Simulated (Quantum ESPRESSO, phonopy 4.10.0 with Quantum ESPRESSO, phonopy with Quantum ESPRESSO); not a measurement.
# MoS2, 2 layers: zone-centre modes from displaced atoms

Is this structure of MoS2, 2 layers stable at the zone centre?

Main program and level: Quantum ESPRESSO 7.5; DFT PBEsol+D3(BJ), plane waves, GBRV ultrasoft pseudopotentials (first level).

## 1. Set-up

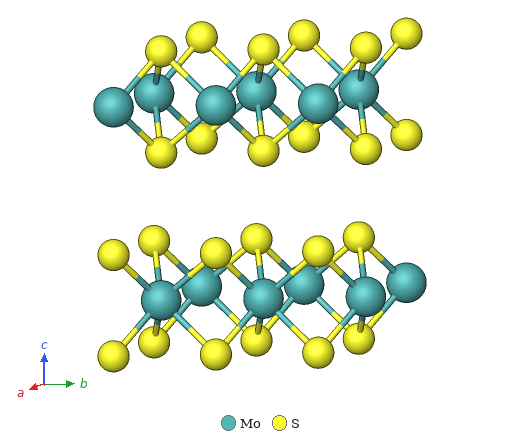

The starting structure, seen slightly off an axis (molybdenum teal, sulfur yellow). 2×3×1 cells are drawn.

The cell holds 6 atoms: 2 Mo and 4 S. Cell: a = 3.160 Å, b = 3.160 Å, c = 24.290 Å, α = 90.0°, β = 90.0°, γ = 120.0°. Vacuum lies along c.

Structure file:

```
Mo S
1.0
     1.58000   -2.73664    0.00000
     1.58000    2.73664    0.00000
     0.00000    0.00000   24.29000
Mo S
2 4
Direct
  0.33333 0.66667 0.37340
  0.66667 0.33333 0.62660
  0.66667 0.33333 0.43804
  0.66667 0.33333 0.30877
  0.33333 0.66667 0.69123
  0.33333 0.66667 0.56196
```

## 2. Relaxing the cell, Quantum ESPRESSO PBEsol+D3(BJ)

A level has its own equilibrium cell, which is sought here; levels that aren't relaxed below take the first one's cell. Plane waves with GBRV ultrasoft potentials: the basis doesn't move with the atoms and converges with the cutoff.

Input file relax.py:

```python
import os
import numpy as np
from ase.io import read, write
from ase.calculators.espresso import Espresso, EspressoProfile
from ase.constraints import FixSymmetry
from ase.optimize import BFGS
from ase.filters import FrechetCellFilter

def calculator(label):
    return Espresso(profile=EspressoProfile(command='mpirun -n 4 pw.x -nk 4', pseudo_dir=os.path.abspath('pseudo')), directory=label,
                    pseudopotentials={'Mo': 'Mo.upf', 'S': 'S.upf'}, kpts=(9, 9, 1),
                    input_data=dict(ecutwfc=54.0, ecutrho=324.0, occupations='smearing', smearing='gaussian', degauss=0.002, conv_thr=1e-10,
                                    mixing_beta=0.7, electron_maxstep=200, tprnfor=True, tstress=True, disk_io='none', vdw_corr='dft-d3', dftd3_version=4))

atoms = read('POSCAR')
atoms.set_constraint(FixSymmetry(atoms, symprec=1e-3))
atoms.calc = calculator('relax')
opt = BFGS(FrechetCellFilter(atoms, mask=[1, 1, 0, 0, 0, 1]), trajectory='relax.traj')
if not opt.run(fmax=0.002, steps=80):
    raise RuntimeError('relaxation not converged')
print('cell', atoms.cell.cellpar().round(4), 'volume per atom', round(atoms.get_volume() / len(atoms), 4))
```

Input file POSCAR:

```
Mo S 
 1.0000000000000000
     1.5800000000000001   -2.7366402759588260    0.0000000000000000
     1.5800000000000001    2.7366402759588260    0.0000000000000000
     0.0000000000000000    0.0000000000000000   24.2899999999999991
 Mo  S  
   2   4
Direct
  0.3333333333333332  0.6666666666666665  0.3734046932894195
  0.6666666666666665  0.3333333333333333  0.6265953067105805
  0.6666666666666665  0.3333333333333333  0.4380403458213257
  0.6666666666666665  0.3333333333333333  0.3087690407575134
  0.3333333333333332  0.6666666666666665  0.6912309592424866
  0.3333333333333332  0.6666666666666665  0.5619596541786743
```

Run with:

```bash
python relax.py
```

Log:

```text
[banners, grids, parts of the stress and lines that vanish by symmetry left out]
[clock times left out]
Step          Energy          fmax
BFGS:    0    -5105.895891        0.604209
BFGS:    1    -5105.912869        0.514844
BFGS:    2    -5105.939429        0.227036
BFGS:    3    -5105.942340        0.218396
[...]
BFGS:   10    -5105.972343        0.003126
BFGS:   11    -5105.972343        0.000606
cell [  3.1145   3.1145  24.29    90.      90.     120.    ] volume per atom 34.0074
```

Wall time 8.6 min (4 MPI ranks of Arm Neoverse V2, shared host); 34 min of CPU time.

The steps of the relaxation:

| step | energy less that of the first step (eV) | largest force (eV/Å) | volume (Å³) |
| --- | --- | --- | --- |
| 1 | 0.0000 | 0.4328 | 210.05 |
| 2 | -0.0170 | 0.2991 | 209.45 |
| 3 | -0.0435 | 0.2270 | 207.16 |
| 4 | -0.0464 | 0.2184 | 206.81 |
| 5 | -0.0613 | 0.0426 | 203.54 |
| 6 | -0.0614 | 0.0448 | 203.55 |
| 7 | -0.0673 | 0.1575 | 203.92 |
| 8 | -0.0714 | 0.2100 | 204.11 |
| 9 | -0.0753 | 0.1428 | 204.21 |
| 10 | -0.0764 | 0.0267 | 204.13 |
| 11 | -0.0765 | 0.0031 | 204.05 |
| 12 | -0.0765 | 0.0006 | 204.04 |

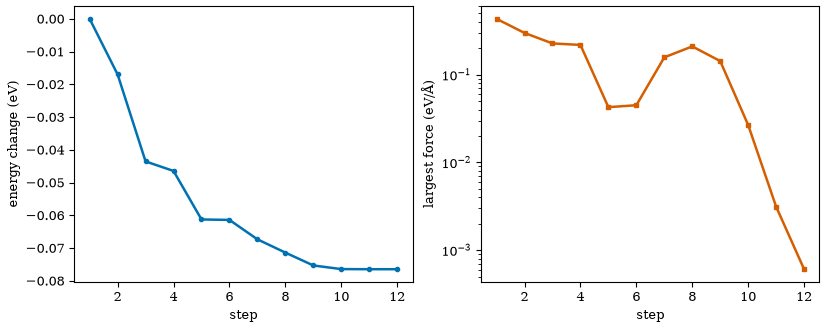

Energy and largest force along the relaxation.

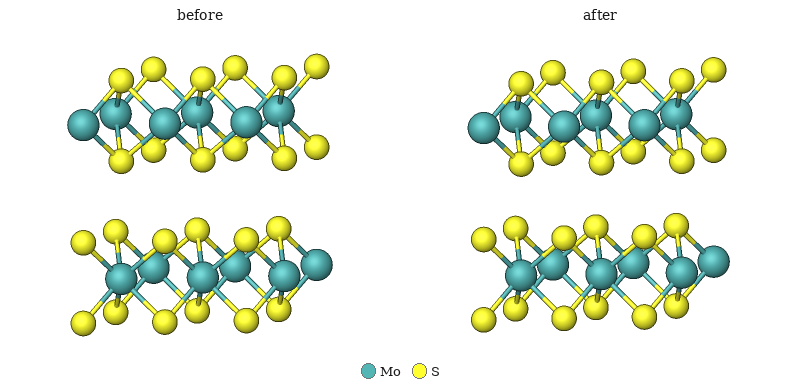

The structure before and after the relaxation, drawn at the same scale.

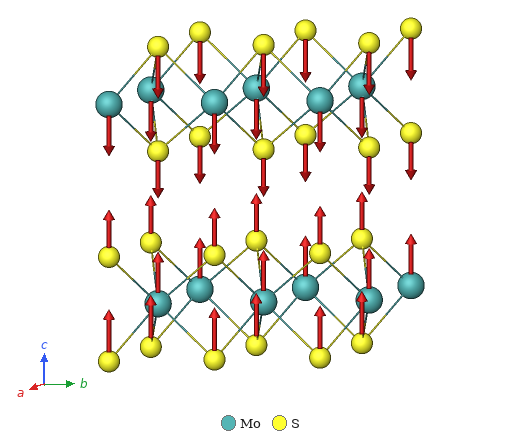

Displacements in the relaxation, exaggerated, measured against the changing cell; the longest in the cell stands for 0.13 Å. 2×3×1 cells are drawn.

| cell as run | before | after | change |
| --- | --- | --- | --- |
| a (Å) | 3.160 | 3.114 | -1.4 % |
| b (Å) | 3.160 | 3.114 | -1.4 % |

The atoms that moved most (Å, along periodic axes as changes of fractional coordinates times the final cell, across vacuum about the mean position):

| atom | dx | dy | dz | length |
| --- | --- | --- | --- | --- |
| S5 | 0.000 | 0.000 | -0.132 | 0.132 |
| S4 | 0.000 | 0.000 | 0.132 | 0.132 |
| Mo2 | 0.000 | 0.000 | -0.125 | 0.125 |
| Mo1 | 0.000 | 0.000 | 0.125 | 0.125 |
| S3 | 0.000 | 0.000 | 0.117 | 0.117 |
| S6 | 0.000 | 0.000 | -0.117 | 0.117 |

The relaxed structure:

```
CELL_PARAMETERS angstrom
1.55723 -2.69720 0.00000
1.55723 2.69720 0.00000
0.00000 0.00000 24.29000
ATOMIC_POSITIONS crystal
Mo 0.33333 0.66667 0.37854
Mo 0.66667 0.33333 0.62146
S 0.66667 0.33333 0.44287
S 0.66667 0.33333 0.31420
S 0.33333 0.66667 0.68580
S 0.33333 0.66667 0.55713
```

Numbers from this step:

```
area per atom : 1.4 Å²
```

The cutoff is raised for this step, since the stress converges more slowly than the forces and a low one would shrink the cell.

## 3. Forces on displaced atoms, Quantum ESPRESSO PBEsol+D3(BJ) (own cell)

At the zone centre all cells move alike, so single atoms of the unit cell are moved, by 0.02 Å along the few directions that symmetry leaves unlike.

Input file forces.py:

```python
import os
import numpy as np
from ase.io import read, write
from ase.calculators.espresso import Espresso, EspressoProfile
from glob import glob

def calculator(label):
    return Espresso(profile=EspressoProfile(command='mpirun -n 4 pw.x -nk 4', pseudo_dir=os.path.abspath('pseudo')), directory=label,
                    pseudopotentials={'Mo': 'Mo.upf', 'S': 'S.upf'}, kpts=(9, 9, 1),
                    input_data=dict(ecutwfc=40.0, ecutrho=240.0, occupations='smearing', smearing='gaussian', degauss=0.002, conv_thr=1e-10,
                                    mixing_beta=0.7, electron_maxstep=200, tprnfor=True, tstress=False, disk_io='none', vdw_corr='dft-d3', dftd3_version=4))

forces = []
for name in sorted(glob('POSCAR-*')):
    atoms = read(name, format='vasp')
    atoms.calc = calculator(name.replace('POSCAR', 'disp'))
    forces.append(atoms.get_forces())
    print(name, 'energy', round(atoms.get_potential_energy(), 6), 'eV  largest force', round(float(abs(forces[-1]).max()), 5), 'eV/A', flush=True)
np.save('forces.npy', np.array(forces))
```

Input file POSCAR:

```
Mo S 
 1.0000000000000000
     1.5572319086697759   -2.6972047849835090    0.0000000000000000
     1.5572319086697752    2.6972047849835086    0.0000000000000000
     0.0000000000000000    0.0000000000000000   24.2899999999999991
 Mo  S  
   2   4
Direct
  0.3333333333333334  0.6666666666666667  0.3785375000000000
  0.6666666666666667  0.3333333333333334  0.6214624999999999
  0.6666666666666667  0.3333333333333334  0.4428730000000000
  0.6666666666666667  0.3333333333333334  0.3141985000000000
  0.3333333333333334  0.6666666666666667  0.6858015000000000
  0.3333333333333334  0.6666666666666667  0.5571270000000000
```

Input file displace.py:

```python
import phonopy
from phonopy.interface.calculator import read_crystal_structure, write_supercells_with_displacements

cell, info = read_crystal_structure('POSCAR', interface_mode='vasp')
ph = phonopy.Phonopy(cell, supercell_matrix=[1, 1, 1], primitive_matrix='P')
ph.generate_displacements(distance=0.02, is_diagonal=False)
write_supercells_with_displacements('vasp', ph.supercell, ph.supercells_with_displacements)
ph.save('phonopy_disp.yaml')
print(len(ph.supercells_with_displacements), 'displaced supercells of', len(ph.supercell), 'atoms')
```

Run with:

```bash
python displace.py
python forces.py
```

Log:

```text
[banners, grids, parts of the stress and lines that vanish by symmetry left out]
POSCAR-001 energy -5105.939878 eV  largest force 0.37538 eV/A
POSCAR-002 energy -5105.937815 eV  largest force 0.64108 eV/A
[...]
POSCAR-008 energy -5105.94056 eV  largest force 0.36744 eV/A
POSCAR-009 energy -5105.940658 eV  largest force 0.35136 eV/A
```

Elapsed: 7.1 min, on 4 MPI ranks.

The largest force components lie between 0.18 and 0.65 eV/Å. The forces are taken at 40 Ry, well under the cutoff of the relaxation, so they carry a larger basis error.

## 4. Force constants by phonopy, Quantum ESPRESSO PBEsol+D3(BJ) (own cell)

Forces over shifts give the constants, symmetry fills in the rest, and the drift of the forces is removed so that the acoustic modes vanish at Γ.

Input file phonons.py:

```python
import numpy as np
import phonopy

ph = phonopy.load('phonopy_disp.yaml', produce_fc=False, is_nac=False)
f = np.load('forces.npy')
ph.forces = f - f.mean(axis=1, keepdims=True)
ph.produce_force_constants()
ph.symmetrize_force_constants()
ph.run_qpoints([[0, 0, 0]])
print('THz', np.round(ph.qpoints.frequencies[0], 3))
ph.set_irreps([0, 0, 0], degeneracy_tolerance=0.05)
ph.show_irreps()
```

Run with:

```bash
python phonons.py
```

Log:

```text
THz [-0.     0.     0.     0.96   0.96   1.546  8.657  8.657  8.723  8.723
 11.705 11.705 11.71  11.71  12.27  12.408 14.28  14.322]

-------------------------------
  Irreducible representations
-------------------------------
q-point: [0. 0. 0.]
Point group: -3m
Point group at q-point: -3m

Original rotation matrices:

     1         2         3         4         5         6
 --------  --------  --------  --------  --------  --------
  1  0  0  -1  0  0   0 -1  0   0  1  0  -1  1  0   1 -1  0
  0  1  0   0 -1  0   1 -1  0  -1  1  0  -1  0  0   1  0  0
  0  0  1   0  0 -1   0  0  1   0  0 -1   0  0  1   0  0 -1

     7         8         9        10        11        12
 --------  --------  --------  --------  --------  --------
  0  1  0   0 -1  0   1 -1  0  -1  1  0  -1  0  0   1  0  0
  1  0  0  -1  0  0   0 -1  0   0  1  0  -1  1  0   1 -1  0
  0  0 -1   0  0  1   0  0 -1   0  0  1   0  0 -1   0  0  1

Transformation matrix:

 1.000  0.000  0.000
 0.000  1.000  0.000
 0.000  0.000  1.000

Rotation matrices after transformation matrix:

     E         i        C3        S6        C3        S6
 --------  --------  --------  --------  --------  --------
  1  0  0  -1  0  0   0 -1  0   0  1  0  -1  1  0   1 -1  0
  0  1  0   0 -1  0   1 -1  0  -1  1  0  -1  0  0   1  0  0
  0  0  1   0  0 -1   0  0  1   0  0 -1   0  0  1   0  0 -1

    C2'       sgd       C2'       sgd       C2'       sgd
 --------  --------  --------  --------  --------  --------
  0  1  0   0 -1  0   1 -1  0  -1  1  0  -1  0  0   1  0  0
  1  0  0  -1  0  0   0 -1  0   0  1  0  -1  1  0   1 -1  0
  0  0 -1   0  0  1   0  0 -1   0  0  1   0  0 -1   0  0  1

Character table:

  1 (  -0.000): Not found. Try adjusting tolerance value in IRREPS.
    ( 3,   0.0) ( 3, 180.0) ( 0,   0.0) ( 0,   0.0) ( 0,   0.0) ( 0,   0.0)
    ( 1, 180.0) ( 1,   0.0) ( 1, 180.0) ( 1,   0.0) ( 1, 180.0) ( 1,   0.0)

  4 (   0.960): Eg
    ( 2,   0.0) ( 2,   0.0) ( 1, 180.0) ( 1, 180.0) ( 1, 180.0) ( 1, 180.0)
    ( 0,   0.0) ( 0,   0.0) ( 0,   0.0) ( 0,   0.0) ( 0,   0.0) ( 0,   0.0)

  6 (   1.546): A1g
    ( 1,   0.0) ( 1,   0.0) ( 1,   0.0) ( 1,   0.0) ( 1,   0.0) ( 1,   0.0)
    ( 1,   0.0) ( 1,   0.0) ( 1,   0.0) ( 1,   0.0) ( 1,   0.0) ( 1,   0.0)

  7 (   8.657): Eu
    ( 2,   0.0) ( 2, 180.0) ( 1, 180.0) ( 1,   0.0) ( 1, 180.0) ( 1,   0.0)
    ( 0,   0.0) ( 0,   0.0) ( 0,   0.0) ( 0,   0.0) ( 0,   0.0) ( 0,   0.0)

  9 (   8.723): Eg
    ( 2,   0.0) ( 2,   0.0) ( 1, 180.0) ( 1, 180.0) ( 1, 180.0) ( 1, 180.0)
    ( 0,   0.0) ( 0,   0.0) ( 0,   0.0) ( 0,   0.0) ( 0,   0.0) ( 0,   0.0)

 11 (  11.705): Not found. Try adjusting tolerance value in IRREPS.
    ( 4,   0.0) ( 0,   0.0) ( 2, 180.0) ( 0,   0.0) ( 2, 180.0) ( 0,   0.0)
    ( 0,   0.0) ( 0,   0.0) ( 0,   0.0) ( 0,   0.0) ( 0,   0.0) ( 0,   0.0)

 15 (  12.270): A2u
    ( 1,   0.0) ( 1, 180.0) ( 1,   0.0) ( 1, 180.0) ( 1,   0.0) ( 1, 180.0)
    ( 1, 180.0) ( 1,   0.0) ( 1, 180.0) ( 1,   0.0) ( 1, 180.0) ( 1,   0.0)

 16 (  12.408): A1g
    ( 1,   0.0) ( 1,   0.0) ( 1,   0.0) ( 1,   0.0) ( 1,   0.0) ( 1,   0.0)
    ( 1,   0.0) ( 1,   0.0) ( 1,   0.0) ( 1,   0.0) ( 1,   0.0) ( 1,   0.0)

 17 (  14.280): Not found. Try adjusting tolerance value in IRREPS.
    ( 2,   0.0) ( 0,   0.0) ( 2,   0.0) ( 0,   0.0) ( 2,   0.0) ( 0,   0.0)
    ( 0,   0.0) ( 2,   0.0) ( 0,   0.0) ( 2,   0.0) ( 0,   0.0) ( 2,   0.0)
```

Worked out from the results:

- highest optical zone-centre mode (no LO-TO term): 477.7 cm⁻¹
- lowest optical zone-centre mode: 32.02 cm⁻¹

No LO-TO term; unit eigenvectors of the mass-weighted matrix. Modes at Γ, with each element's share of the kinetic energy:

| mode | frequency (cm⁻¹) | Mo % | S % |
| --- | --- | --- | --- |
| 1 | 0.0 | 60 | 40 |
| 2 | 0.0 | 60 | 40 |
| 3 | 0.0 | 60 | 40 |
| 4 | 32.0 | 60 | 40 |
| 5 | 32.0 | 60 | 40 |
| 6 | 51.6 | 61 | 39 |
| 7 | 288.8 | 0 | 100 |
| 8 | 288.8 | 0 | 100 |
| 9 | 291.0 | 0 | 100 |
| 10 | 291.0 | 0 | 100 |
| 11 | 390.4 | 40 | 60 |
| 12 | 390.4 | 40 | 60 |
| 13 | 390.6 | 40 | 60 |
| 14 | 390.6 | 40 | 60 |
| 15 | 409.3 | 0 | 100 |
| 16 | 413.9 | 0 | 100 |
| 17 | 476.3 | 40 | 60 |
| 18 | 477.7 | 39 | 61 |

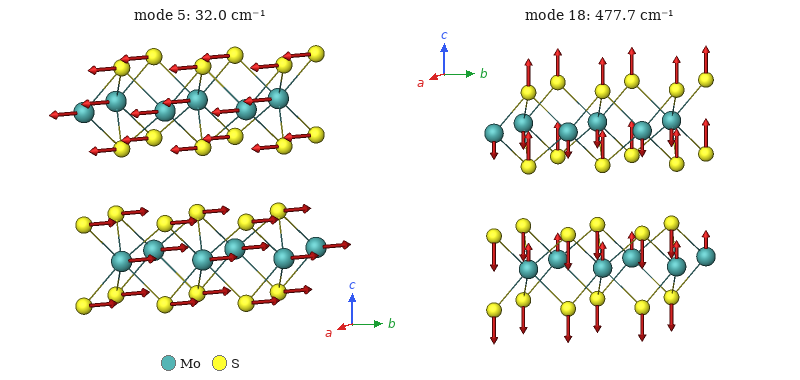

Displacement patterns of modes 5 and 18 at Γ; arrows are exaggerated. 2×3×1 cells are drawn.

The lowest optical mode at Γ lies at 32 cm⁻¹. The 3 lowest optical modes, in which whole layers slide or breathe, lie at 32 and 52 cm⁻¹.

## 5. Relaxing the cell, Quantum ESPRESSO PBEsol+D2

A level has its own equilibrium cell, which is sought here; levels that aren't relaxed below take the first one's cell. Plane waves with GBRV ultrasoft potentials: the basis doesn't move with the atoms and converges with the cutoff.

The potential files stay those of the level before.

This step: DFT PBEsol+D2, plane waves, GBRV ultrasoft pseudopotentials (Quantum ESPRESSO 7.5).

Changes to relax.py since step 2:

```diff
@@ -12,3 +12,3 @@
                     input_data=dict(ecutwfc=54.0, ecutrho=324.0, occupations='smearing', smearing='gaussian', degauss=0.002, conv_thr=1e-10,
-                                    mixing_beta=0.7, electron_maxstep=200, tprnfor=True, tstress=True, disk_io='none', vdw_corr='dft-d3', dftd3_version=4))
+                                    mixing_beta=0.7, electron_maxstep=200, tprnfor=True, tstress=True, disk_io='none', vdw_corr='grimme-d2'))
```

POSCAR is that of step 3.

Run with:

```bash
python relax.py
```

Log:

```text
[banners, grids, parts of the stress and lines that vanish by symmetry left out]
[clock times left out]
Step          Energy          fmax
BFGS:    0    -5105.549326        0.293851
BFGS:    1    -5105.551842        0.270029
BFGS:    2    -5105.568159        0.079646
BFGS:    3    -5105.568577        0.069808
[...]
BFGS:   12    -5105.571225        0.003112
BFGS:   13    -5105.571228        0.000115
cell [  3.1442   3.1442  24.29    90.      90.     120.    ] volume per atom 34.6588
```

Run time: 12 min. Hardware: 4 MPI ranks; 48 min of CPU time.

Step by step:

| step | energy less that of the first step (eV) | largest force (eV/Å) | volume (Å³) |
| --- | --- | --- | --- |
| 1 | 0.0000 | 0.0661 | 204.04 |
| 2 | -0.0025 | 0.0667 | 204.33 |
| 3 | -0.0188 | 0.0796 | 207.97 |
| 4 | -0.0193 | 0.0698 | 208.13 |
| 5 | -0.0197 | 0.0311 | 208.25 |
| 6 | -0.0198 | 0.0311 | 208.22 |
| 7 | -0.0199 | 0.0335 | 208.17 |
| 8 | -0.0200 | 0.0466 | 208.12 |
| 9 | -0.0204 | 0.0804 | 208.01 |
| 10 | -0.0209 | 0.0961 | 207.90 |
| 11 | -0.0216 | 0.0723 | 207.84 |
| 12 | -0.0218 | 0.0285 | 207.89 |
| 13 | -0.0219 | 0.0031 | 207.94 |
| 14 | -0.0219 | 0.0001 | 207.95 |

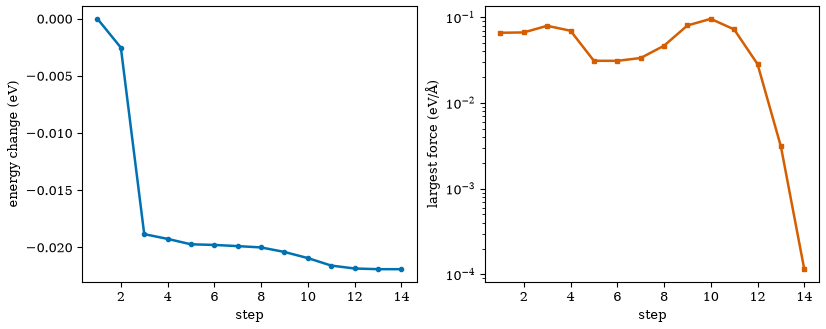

Energy and largest force along the relaxation.

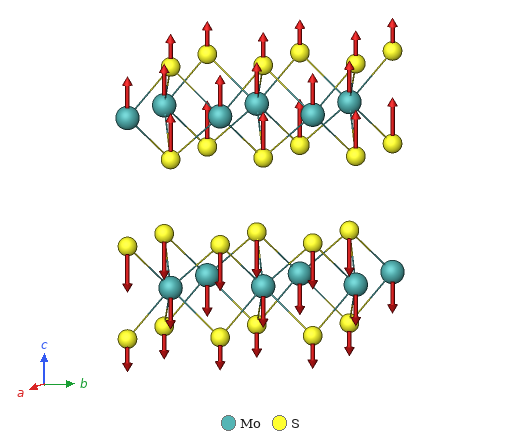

Displacements in the relaxation, exaggerated, measured against the changing cell; the longest in the cell stands for 0.06 Å. 2×3×1 cells are drawn.

| cell as run | before | after | change |
| --- | --- | --- | --- |
| a (Å) | 3.114 | 3.144 | +1.0 % |
| b (Å) | 3.114 | 3.144 | +1.0 % |

The atoms that moved most (Å, along periodic axes as changes of fractional coordinates times the final cell, across vacuum about the mean position):

| atom | dx | dy | dz | length |
| --- | --- | --- | --- | --- |
| S3 | 0.000 | 0.000 | -0.057 | 0.057 |
| S6 | 0.000 | 0.000 | 0.057 | 0.057 |
| Mo1 | 0.000 | 0.000 | -0.047 | 0.047 |
| Mo2 | 0.000 | 0.000 | 0.047 | 0.047 |
| S5 | 0.000 | 0.000 | 0.038 | 0.038 |
| S4 | 0.000 | 0.000 | -0.038 | 0.038 |

Final coordinates:

```
Mo S
1.0
     1.57208   -2.72291    0.00000
     1.57208    2.72291    0.00000
     0.00000    0.00000   24.29000
Mo S
2 4
Direct
  0.33333 0.66667 0.37658
  0.66667 0.33333 0.62342
  0.66667 0.33333 0.44051
  0.66667 0.33333 0.31264
  0.33333 0.66667 0.68736
  0.33333 0.66667 0.55949
```

Worked out from the results:

```yaml
area_per_atom: 1.427 Å²
```

The cutoff is raised for this step, since the stress converges more slowly than the forces and a low one would shrink the cell.

## 6. Forces on displaced atoms, Quantum ESPRESSO PBEsol+D2 (own cell)

Changes to forces.py since step 3:

```diff
@@ -10,3 +10,3 @@
                     input_data=dict(ecutwfc=40.0, ecutrho=240.0, occupations='smearing', smearing='gaussian', degauss=0.002, conv_thr=1e-10,
-                                    mixing_beta=0.7, electron_maxstep=200, tprnfor=True, tstress=False, disk_io='none', vdw_corr='dft-d3', dftd3_version=4))
+                                    mixing_beta=0.7, electron_maxstep=200, tprnfor=True, tstress=False, disk_io='none', vdw_corr='grimme-d2'))
```

Input file POSCAR:

```
Mo S 
 1.0000000000000000
     1.5720755963802082   -2.7229148062696633    0.0000000000000000
     1.5720755963802082    2.7229148062696633    0.0000000000000000
     0.0000000000000000    0.0000000000000000   24.2899999999999991
 Mo  S  
   2   4
Direct
  0.3333333333333333  0.6666666666666666  0.3765834000000000
  0.6666666666666666  0.3333333333333334  0.6234166000000000
  0.6666666666666666  0.3333333333333334  0.4405095999999999
  0.6666666666666666  0.3333333333333334  0.3126435000000000
  0.3333333333333333  0.6666666666666666  0.6873565000000000
  0.3333333333333333  0.6666666666666666  0.5594904000000001
```

displace.py is that of step 3.

Run with:

```bash
python displace.py
python forces.py
```

Log:

```text
[banners, grids, parts of the stress and lines that vanish by symmetry left out]
POSCAR-001 energy -5105.538795 eV  largest force 0.36417 eV/A
POSCAR-002 energy -5105.536693 eV  largest force 0.63049 eV/A
[...]
POSCAR-008 energy -5105.53941 eV  largest force 0.36115 eV/A
POSCAR-009 energy -5105.539497 eV  largest force 0.34615 eV/A
```

Elapsed: 7.3 min, on 4 MPI ranks; 29 min of CPU time.

The largest force components lie between 0.18 and 0.63 eV/Å. The forces are taken at 40 Ry, well under the cutoff of the relaxation, so they carry a larger basis error.

(Part 1 of 2 ends here.)

[Host names and launcher messages were left out of these logs when they were recorded.]

[Logs are printed without paths, hosts, clocks, repeated set-up lines and the standing remarks that a program may print on its own settings, such as how far it seeks lower states.]

[Hosts, paths, dates, database ids (printed as entryN), source tags and the programs' standing remarks are cut or masked in the printed files.]
